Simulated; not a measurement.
# ZrN/AlN/Zr: conductance against the thickness of the layer, part 7 of 7

How fast does the current through ZrN/AlN/Zr fall with each added layer? The lower electrode is ZrN rock salt(111), the upper one Zr hcp(0001); the barrier is AlN wurtzite(0001) (whole bilayers). In the first transport cell, after relaxation, the nearest pair of electrode and barrier is Zr–N at 2.17 Å, along the normal, at the lower face and Zr–N at 2.87 Å, along the normal, at the upper one. All share a net of side 3.253 Å, which strains the lower electrode by +0.0 %, the upper one by +0.7 % and the barrier by +3.9 %, against typed lattice constants near PBE's. The first steps treat the bulk electrodes alone.

PBE DFT, plane waves, PAW files (the session's first sound run).

So far, transmission at the Fermi level (a spin, zone mean): step 5 (transmission over a wide range of energy) 0.00126; step 6 (conductance, atomic planes in the barrier 4, gap between the electrodes 7.45 Å) 0.0390; step 7 (conductance on a fine mesh, 34 atoms) 0.00173; step 8 (conductance on a fine mesh, atomic planes in the barrier 12, gap between the …) 1.1e-4; step 9 (conductance on a fine mesh, atomic planes in the barrier 16, gap between the …) 7.7e-6.

## 12. The same cell, other settings, 34 atoms

This step: PBE DFT, plane waves, PAW files; ballistic transmission by layer matching between semi-infinite leads; changed: scf.mixing.algorithm = "anderson", scf.mixing.beta = 0.05.

System of this step: ZrN/AlN/Zr. The cell holds 34 atoms: 19 Zr, 11 N and 4 Al. Its edges and angles: a = 3.253 Å, b = 3.253 Å, c = 70.438 Å, α = 90.0°, β = 90.0°, γ = 120.0°. Regions: left electrode, 15 atoms (8 Zr and 7 N); barrier, 8 atoms (4 N and 4 Al); right electrode, 11 atoms (11 Zr). Vacuum lies along c.

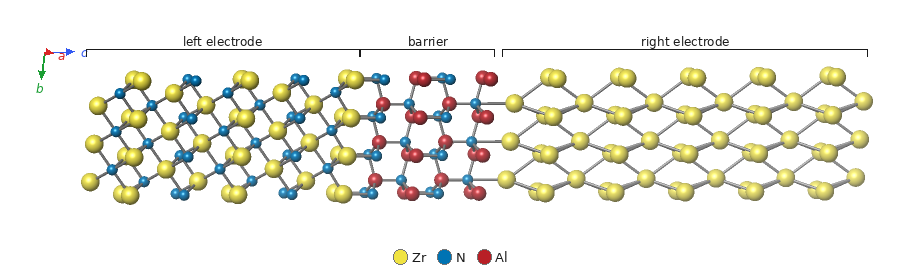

The cell of this step (zirconium yellow, nitrogen blue, aluminium red). Bonds to atoms that aren't drawn are left out. 1×3×1 cells are drawn. Some periodic images of atoms are drawn too.

This run repeats an earlier one, its twin (the spectrum run, 8 atomic planes between the electrodes), with two settings changed (scf.mixing.algorithm, scf.mixing.beta; files written aside). It is meant to test whether the numerical route changes the result or only the time. Where the input is shown as a difference, that is against the step before, not the twin.

The input, input.yaml:

```yaml
crystal:
  lattice:
    - [3.253, 0.0, 0.0]
    - [-1.6265, 2.8171806385, 0.0]
    - [0.0, 0.0, 70.4379615103]
  atoms:
    - { symbol: Zr, position: [0.33333333, 0.66666667, 0.0993782309] }
    - { symbol: "N", position: [0.66666667, 0.33333333, 0.1181893095] }
    - { symbol: Zr, position: [0.0, 0.0, 0.1370003881] }
    - { symbol: "N", position: [0.33333333, 0.66666667, 0.1558114667] }
    - { symbol: Zr, position: [0.66666667, 0.33333333, 0.1746225453] }
    - { symbol: "N", position: [0.0, 0.0, 0.1934336238] }
    - { symbol: Zr, position: [0.33333333, 0.66666667, 0.2122447024] }
    - { symbol: "N", position: [0.66666667, 0.33333333, 0.231055781] }
    - { symbol: Zr, position: [0.0, 0.0, 0.2498668596] }
    - { symbol: "N", position: [0.33333333, 0.66666667, 0.2686779382] }
    - { symbol: Zr, position: [0.66666667, 0.33333333, 0.2874890168] }
    - { symbol: "N", position: [0.0, 0.0, 0.3063000954] }
    - { symbol: Zr, position: [0.33333333, 0.66666667, 0.325111174] }
    - { symbol: "N", position: [0.66666667, 0.33333333, 0.3439222526] }
    - { symbol: Zr, position: [0.0, 0.0, 0.359973405] }
    - { symbol: "N", position: [0.0, 0.0, 0.3908119665] }
    - { symbol: Al, position: [0.33333333, 0.66666667, 0.3976220523] }
    - { symbol: "N", position: [0.33333333, 0.66666667, 0.4249123086] }
    - { symbol: Al, position: [0.0, 0.0, 0.4322753586] }
    - { symbol: "N", position: [0.0, 0.0, 0.4596077151] }
    - { symbol: Al, position: [0.33333333, 0.66666667, 0.4670467985] }
    - { symbol: "N", position: [0.33333333, 0.66666667, 0.4943457397] }
    - { symbol: Al, position: [0.0, 0.0, 0.5020439526] }
    - { symbol: Zr, position: [0.33333333, 0.66666667, 0.535155873] }
    - { symbol: Zr, position: [0.0, 0.0, 0.5716445021] }
    - { symbol: Zr, position: [0.33333333, 0.66666667, 0.6081975318] }
    - { symbol: Zr, position: [0.0, 0.0, 0.6447505614] }
    - { symbol: Zr, position: [0.33333333, 0.66666667, 0.6813035911] }
    - { symbol: Zr, position: [0.0, 0.0, 0.7178566208] }
    - { symbol: Zr, position: [0.33333333, 0.66666667, 0.7544096505] }
    - { symbol: Zr, position: [0.0, 0.0, 0.7909626801] }
    - { symbol: Zr, position: [0.33333333, 0.66666667, 0.8275157098] }
    - { symbol: Zr, position: [0.0, 0.0, 0.8640687395] }
    - { symbol: Zr, position: [0.33333333, 0.66666667, 0.9006217691] }
kpoints:
  mp_grid: { grid: [12, 12, 1] }
scf:
  occupations: { method: fermi_dirac, width: 0.1 }
  max_iter: 150
  mixing: { algorithm: anderson, beta: 0.05 }
hamiltonian:
  xc: pbe
output:
  transmission:
    kmesh: [12, 12]
    e_range: [-4, 2]
    de: 0.1
    leads: [[6, 8], [28, 30]]
  dos: { projected: true, e_range: [-6, 5], de: 0.05 }
  write_potential: true
  write_density: true
  volumetric_format: npy
```

Started as:

```
$ dft run input.yaml --threads 4 --pin off --max-ram 12288MiB --backend cpu --events-out ev --progress --plain --runs-dir out
```

Numbers of over 12 decimals in the logs are rounded to 6 here.

The program printed:

```text
[...]
Crystal: 34 atoms, lattice volume = 645.514 Å³
Basis set: ecut = 420 eV, 12859 PW (Γ)
Bands: 182, of which v1, the nominal top of the filled ones, is band 148 counted from 1 (147 counted from 0)
Symmetry: 6 space group operations
[...]
k-points: 19 of 144 (time reversal used)
[...]
SCF iter   1: F=—  HF=-85900.300925 eV  |F-HF|=—  |Δ(HF+E_count)|=         —  Δρ=1.38e-2  dr2=6.88e2  ethr=1.77e-3  ⟨swp⟩=7.7  Hψ=15040  notcnv=0
[...]
SCF iter  24: F=-85899.212584 eV  HF=-85899.212584 eV  |F-HF|=5.59e-8  |Δ(HF+E_count)|=   5.17e-9  Δρ=1.58e-6  dr2=7.22e-8  ethr=3.39e-11  ⟨swp⟩=2.0  Hψ=4937  notcnv=0
SCF 1 converged in 24 iterations: F = -85899.212584 eV  dr2 = 7.22e-8
[...]
transmission: 116 of 1159 steps passed
transmission: 232 of 1159 steps passed
[...]
transmission: 1159 of 1159 steps passed
[...]
SCF converged after 24 iterations
Stability not checked: this state was not tested for a lower state beside it, because the mixer in use, unlike msr1, does not test its closes by its own steps (another_mixer; see scf.mixing.algorithm and scf.lower_state_search)
Free energy (F): -85899.212584 eV
[...]
Internal energy: -85898.523693 eV  (E = F + TS)
E sigma→0 (E₀):  -85898.868139 eV
Entropy (-TS):   -0.688891 eV (-20.262 meV/atom)
Fermi energy:    11.206203 eV
[...]
--- Band table (eV; the first three rows and the last of 19) ---
  k-point 0: bands = [... 144 lower, 11.5582, 11.5742, 11.5742, 11.7140, 11.8065, 11.8519, 11.9021, 11.9021, ... 30 higher]
  k-point 1: bands = [... 144 lower, 11.4033, 11.4677, 11.6472, 11.6638, 11.6791, 11.7234, 11.7246, 11.7361, ... 30 higher]
  k-point 2: bands = [... 144 lower, 11.1657, 11.1946, 11.3570, 11.3719, 11.4371, 11.5262, 11.5681, 11.5952, ... 30 higher]
  k-point 18: bands = [... 144 lower, 10.9779, 11.1651, 11.1923, 11.2129, 11.2367, 11.2971, 11.3153, 11.3372, ... 30 higher]
--- Transmission ---
  basis      : 85 plane waves across, 61 finite elements along
  points     : 19, standing for a mesh of 12 x 12
[...]
channels       : 1.375000e0 a spin
[...]
slowest decay  : 0.3120 /Å at (0.3333, 0.3333)
[...]
channels       : 7.777778e-1 a spin
[...]
slowest decay  : 0.0703 /Å at (0.1667, 0.1667)
  junction   : crystal 0 to crystal 1, 17.45 to 46.00 Å
    transmission   : 1.256498e-3 a spin
[...]
```

Wall time 3.2 min (4 threads of Intel Xeon Platinum 8375C at 2.90GHz (Ice Lake), shared host); peak memory 3.9 GiB.

Numbers from this step:

```yaml
free_energy: -85899.2126 eV
fermi_energy: 11.21 eV
transmission_at_the_fermi_level_a_spin_zone_mean: 0.001256
channels_of_the_lower_lead: 1.375
channels_of_the_upper_lead: 0.7778
```

One spin. Table of transmission, zone mean by energy, zero at the Fermi level:

```
energy (eV)  transmission, zone mean
      -4.00                   0.0485
      -3.70                   0.0470
      -3.60                   0.0167
      -3.40                   0.0276
      -3.30                   0.0114
      -2.90                  0.00785
      -2.60                   4.6e-4
      -2.20                  0.00128
      -1.90                   4.1e-4
      -1.50                   1.1e-4
      -1.20                   8.1e-4
      -0.80                   2.8e-4
      -0.50                   4.1e-4
      -0.10                   7.7e-4
       0.00                  0.00126
       0.10                  0.00399
       0.20                  0.00329
       0.60                  0.00239
       0.90                  0.00221
       1.30                  0.00280
       1.60                   2.4e-4
       2.00                  0.00534
```

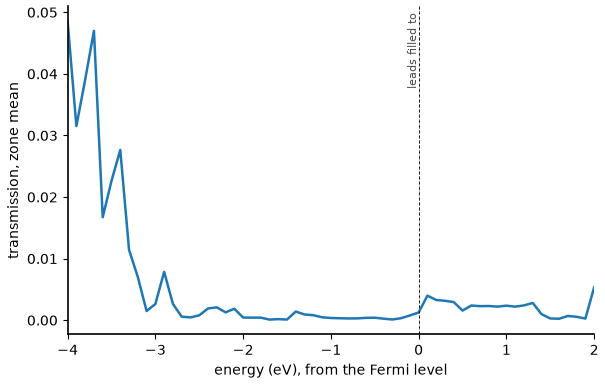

Transmission, zone mean against energy.

One spin. The open channels, zone mean by energy, zero at the Fermi level:

```
energy (eV)  lower lead  upper lead
     -4.000        1.40       0.257
     -3.500       0.812       0.382
     -3.000       0.167       0.424
     -2.500       0.188        1.04
     -2.000       0.396       0.826
     -1.500       0.646       0.743
     -1.000       0.812        1.40
     -0.500        1.10        1.06
      0.000        1.38       0.778
      0.500        1.54        1.31
      1.000        1.79        1.36
      1.500        1.88        1.16
      2.000        2.06        1.03
```

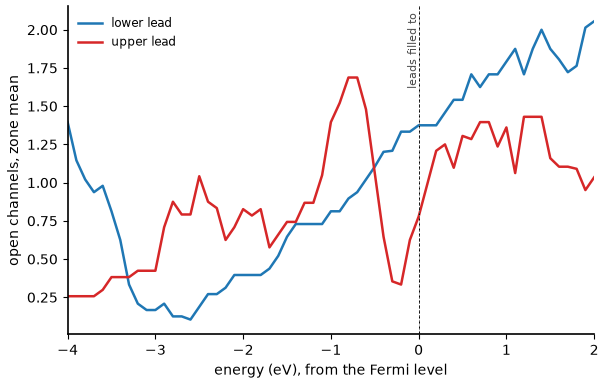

Open channels, zone mean, plotted against energy.

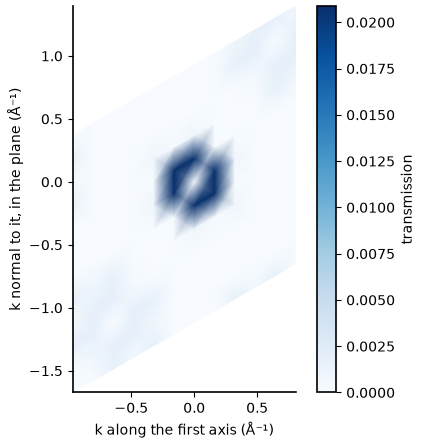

Transmission over k1 and k2. At 0.0000 eV from the Fermi level.

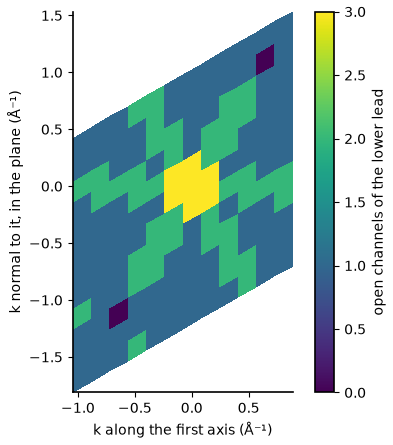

Open channels of the lower lead over k1 and k2. At 0.0000 eV from the Fermi level.

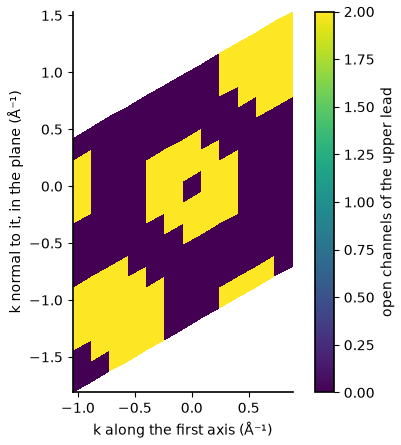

Open channels of the upper lead over k1 and k2. At 0.0000 eV from the Fermi level.

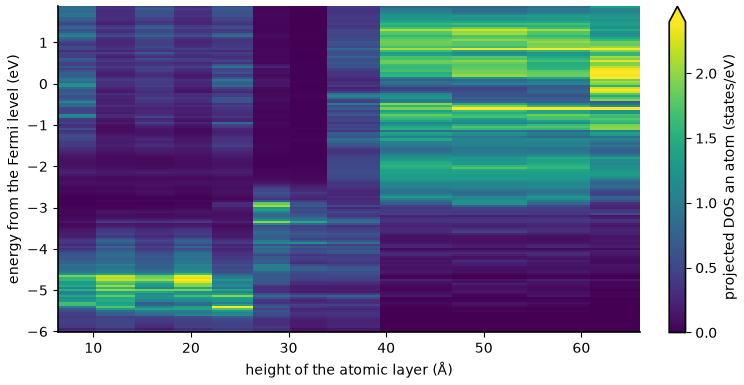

Projected DOS an atom over height of the atomic layer and energy from the Fermi level. Layers: Zr N Zr N Zr N Zr N Zr N Zr N Zr N Zr N Al N Al N Al N Al Zr Zr Zr Zr Zr Zr Zr Zr Zr Zr Zr; projections on atoms miss part of the total, and the computed bands can run out at the top of the range; a column is the mean of 3 neighbouring layers, the last of those left over.

The transmission at the Fermi level, both spins, is 0.00251 against 0.00251 in the twin: no change within 1 %, at 1.3 times the CPU time.

## 13. A repeat with changed settings, 30 atoms

This step: PBE DFT, plane waves, PAW files; ballistic transmission by layer matching between semi-infinite leads; changed: output.transmission.kpoints = null, output.transmission.kmesh = [1, 1].

System of this step: ZrN/AlN/Zr. The cell holds 30 atoms: 19 Zr, 9 N and 2 Al. Cell: a = 3.253 Å, b = 3.253 Å, c = 65.547 Å, α = 90.0°, β = 90.0°, γ = 120.0°. Regions: left electrode, 15 atoms (8 Zr and 7 N); barrier, 4 atoms (2 N and 2 Al); right electrode, 11 atoms (11 Zr). Vacuum lies along c.

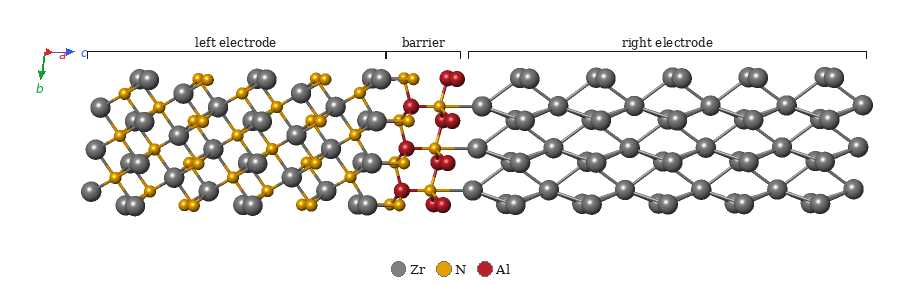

The cell of this step (zirconium grey, nitrogen orange, aluminium red). Bonds to atoms that aren't drawn are left out. 1×3×1 cells are drawn. Some periodic images of atoms are drawn too.

This run repeats an earlier one, its twin (the conductance run, 4 atomic planes between the electrodes), with one setting changed (output.transmission.kmesh; files written aside). The setting was drawn as a possible misstep, on purpose. Where the input is shown as a difference, that is against the step before, not the twin.

The input, input.yaml:

```yaml
crystal:
  lattice:
    - [3.253, 0.0, 0.0]
    - [-1.6265, 2.8171806385, 0.0]
    - [0.0, 0.0, 65.5472121676]
  atoms:
    - { symbol: Zr, position: [0.33333333, 0.66666667, 0.1067932528] }
    - { symbol: "N", position: [0.66666667, 0.33333333, 0.127007904] }
    - { symbol: Zr, position: [0.0, 0.0, 0.1472225552] }
    - { symbol: "N", position: [0.33333333, 0.66666667, 0.1674372064] }
    - { symbol: Zr, position: [0.66666667, 0.33333333, 0.1876518576] }
    - { symbol: "N", position: [0.0, 0.0, 0.2078665087] }
    - { symbol: Zr, position: [0.33333333, 0.66666667, 0.2280811599] }
    - { symbol: "N", position: [0.66666667, 0.33333333, 0.2482958111] }
    - { symbol: Zr, position: [0.0, 0.0, 0.2685104623] }
    - { symbol: "N", position: [0.33333333, 0.66666667, 0.2887251135] }
    - { symbol: Zr, position: [0.66666667, 0.33333333, 0.3089397647] }
    - { symbol: "N", position: [0.0, 0.0, 0.3291544159] }
    - { symbol: Zr, position: [0.33333333, 0.66666667, 0.3493690671] }
    - { symbol: "N", position: [0.66666667, 0.33333333, 0.3695837183] }
    - { symbol: Zr, position: [0.0, 0.0, 0.3868325137] }
    - { symbol: "N", position: [0.0, 0.0, 0.4199720682] }
    - { symbol: Al, position: [0.33333333, 0.66666667, 0.4272902827] }
    - { symbol: "N", position: [0.33333333, 0.66666667, 0.4566167782] }
    - { symbol: Al, position: [0.0, 0.0, 0.4648893867] }
    - { symbol: Zr, position: [0.33333333, 0.66666667, 0.5004719248] }
    - { symbol: Zr, position: [0.0, 0.0, 0.5396831219] }
    - { symbol: Zr, position: [0.33333333, 0.66666667, 0.5789635247] }
    - { symbol: Zr, position: [0.0, 0.0, 0.6182439275] }
    - { symbol: Zr, position: [0.33333333, 0.66666667, 0.6575243303] }
    - { symbol: Zr, position: [0.0, 0.0, 0.6968047331] }
    - { symbol: Zr, position: [0.33333333, 0.66666667, 0.7360851359] }
    - { symbol: Zr, position: [0.0, 0.0, 0.7753655388] }
    - { symbol: Zr, position: [0.33333333, 0.66666667, 0.8146459416] }
    - { symbol: Zr, position: [0.0, 0.0, 0.8539263444] }
    - { symbol: Zr, position: [0.33333333, 0.66666667, 0.8932067472] }
kpoints:
  mp_grid: { grid: [12, 12, 1] }
scf:
  occupations: { method: fermi_dirac, width: 0.1 }
  max_iter: 150
hamiltonian:
  xc: pbe
output:
  transmission:
    kmesh: [1, 1]
    e_range: [-0.26, 0.27]
    de: 0.0375
    leads: [[6, 8], [24, 26]]
```

The program printed:

```text
Engine: dft, x86_64-unknown-linux-gnu
Pseudopotentials: kind: paw
Pseudopotential: Zr, paw, valence charge 12, recommended cutoff 420 eV (normal), Zr.paw
Pseudopotential: N, paw, valence charge 5, recommended cutoff 420 eV (normal), N.paw
Pseudopotential: Al, paw, valence charge 3, recommended cutoff 420 eV (normal), Al.paw
Functional definition: PBE
  parameter kappa = 0.804
  parameter beta = 0.066725
  exchange = pbe_x(kappa = kappa, mu = beta*pi^2/3)
  correlation = pbe_c(beta = beta)
Crystal: 30 atoms, lattice volume = 600.694 Å³
Basis set: ecut = 420 eV, 11991 PW (Γ)
Bands: 170, of which v1, the nominal top of the filled ones, is band 140 counted from 1 (139 counted from 0)
Symmetry: 6 space group operations
Space group: P3m1 (ITA 156), of the structure as read, at distance tolerance 8.4e-5 Å
k-points: 19 of 144 (time reversal used)
Non-local potential: Zr, projectors of the file, l = 0: 3, l = 1: 2, l = 2: 2, l = 3: 2
Non-local potential: N, projectors of the file, l = 0: 2, l = 1: 2, l = 2: 1
Non-local potential: Al, projectors of the file, l = 0: 2, l = 1: 2, l = 2: 1
PAW form: soft (Blöchl's): semilocal exchange-correlation on the pseudo side does not see the compensation charge
PAW one-centre angular grid: Zr, 590 points (default); XC on 64 Gauss nodes
PAW one-centre angular grid: N, 110 points (default); XC on 64 Gauss nodes
PAW one-centre angular grid: Al, 110 points (default); XC on 64 Gauss nodes
Initial density: superposition of atomic densities (neutral atoms: chi_scale 0, normalization atom), corrected by the library's trained network
Initial wavefunctions: pseudopotential atomic-orbital guess
Functional: x = pbe(κ = 0.804, μ = 0.219515), c = pbe(β = 0.066725)
SCF iter   1: F=—  HF=-84051.702562 eV  |F-HF|=—  |Δ(HF+E_count)|=         —  Δρ=1.27e-2  dr2=4.24e2  ethr=1.77e-3  ⟨swp⟩=7.9  Hψ=13953  notcnv=0
preconditioner: auto → LDOS  [metal: Δε(μ)=0.015 eV  Ē_g=6.365 eV  σ=0.100 eV  W_gap=0.04  n_scr=164 (ndim 8)  ℏωp=17.1 eV  f_vac=0.156  D(μ)=19.31/eV (n_scr^D=164)  β→1.0]
SCF iter   2: F=—  HF=-84050.951348 eV  |F-HF|=—  |Δ(HF+E_count)|=   7.51e-1  Δρ=4.98e-3  dr2=1.31e1  ethr=1.77e-3  ⟨swp⟩=3.5  Hψ=4337  notcnv=0  defer=1
SCF iter   3: F=—  HF=-84050.887245 eV  |F-HF|=—  |Δ(HF+E_count)|=   6.41e-2  Δρ=1.00e-3  dr2=1.23e-1  ethr=1.77e-3  ⟨swp⟩=1.7  Hψ=3498  notcnv=0
SCF iter   4: F=—  HF=-84050.886989 eV  |F-HF|=—  |Δ(HF+E_count)|=   2.57e-4  Δρ=2.24e-4  dr2=3.15e-3  ethr=4.42e-5  ⟨swp⟩=1.8  Hψ=3891  notcnv=0
SCF iter   5: F=—  HF=-84050.886988 eV  |F-HF|=—  |Δ(HF+E_count)|=   8.86e-7  Δρ=8.10e-5  dr2=5.93e-4  ethr=1.13e-6  ⟨swp⟩=2.7  Hψ=4683  notcnv=0
SCF iter   6: F=—  HF=-84050.887010 eV  |F-HF|=—  |Δ(HF+E_count)|=   2.25e-5  Δρ=2.72e-5  dr2=2.86e-5  ethr=2.13e-7  ⟨swp⟩=1.8  Hψ=3617  notcnv=0
SCF iter   7: F=—  HF=-84050.886477 eV  |F-HF|=—  |Δ(HF+E_count)|=   5.33e-4  Δρ=8.96e-6  dr2=2.18e-6  ethr=1.03e-8  ⟨swp⟩=3.0  Hψ=4560  notcnv=0
SCF iter   8: F=—  HF=-84050.886478 eV  |F-HF|=—  |Δ(HF+E_count)|=   3.07e-7  Δρ=4.42e-6  dr2=5.05e-7  ethr=7.82e-10  ⟨swp⟩=2.3  Hψ=4563  notcnv=0
SCF iter   9: F=-84050.886478 eV  HF=-84050.886478 eV  |F-HF|=2.95e-8  |Δ(HF+E_count)|=   1.17e-8  Δρ=1.88e-6  dr2=4.41e-8  ethr=3.58e-11  ⟨swp⟩=11.4  Hψ=10405  notcnv=0
SCF 1 converged in 9 iterations: F = -84050.886478 eV  dr2 = 4.41e-8
[...]
transmission: 13 of 49 steps passed
transmission: 15 of 49 steps passed
[...]
transmission: 49 of 49 steps passed
Second SCF, for the conductance: iteration 1, dr2 1.153e0 eV
Second SCF, for the conductance: iteration 2, dr2 2.230e-2 eV
Second SCF, for the conductance: iteration 3, dr2 5.368e-4 eV
Second SCF, for the conductance: iteration 4, dr2 4.034e-5 eV
Second SCF, for the conductance: iteration 5, dr2 3.214e-6 eV
Second SCF, for the conductance: iteration 6, dr2 4.095e-7 eV
Second SCF, for the conductance: iteration 7, dr2 1.490e-7 eV
Second SCF, for the conductance: iteration 8, dr2 1.872e-8 eV
```

It took 10 min on 4 threads; peak memory 11 GiB.

The run was cut off at the time limit after its SCF cycle had converged; no result of it is taken.

The fault put into the input: one point across the current (output.transmission.kmesh = [1, 1]).

## 14. What came out

```yaml
1_g_at_7p45_a_gap: 0.0279 Ω um²
1_g_at_22p1_a_gap: 48.0 Ω um²
decay_constant_beta: 0.51 Å⁻¹
```

In words: A fit of ln G against d gives β = 0.51 Å⁻¹, and step by step the slopes are 0.54, 0.49 and 0.50 Å⁻¹. They agree within a fifth, so G falls as one exponential, by a factor of ten every 4.5 Å. At the Fermi level the layers of the barrier in the wide-window run (8 planes) hold from 0.0083 to 0.18 states an eV and atom. A semilocal functional narrows gaps, which tends to make the decay too slow. The program's largest error estimate on these conductances is 119 %, from the mesh across the current, in the run that gave 2.1e10 S/m², so that value may be off by a large factor, and what is derived from it shares the doubt. In 4 of these 4 runs a lead's potential steps by more than 25 meV, which the program flags as too much. No spin-orbit coupling, phonons, disorder or image charges enter; the interfaces are ordered, one cell wide and lattice-matched by strain. Semilocal gaps are too small, which can bring a band edge of the barrier nearer to the Fermi level than it is.

[Logs are printed without paths, hosts, clocks, repeated set-up lines and the standing remarks that a program may print on its own settings, such as how far it seeks lower states.]

[Hosts, paths, dates, database ids (printed as entryN), source tags and the programs' standing remarks are cut or masked in the printed files.]
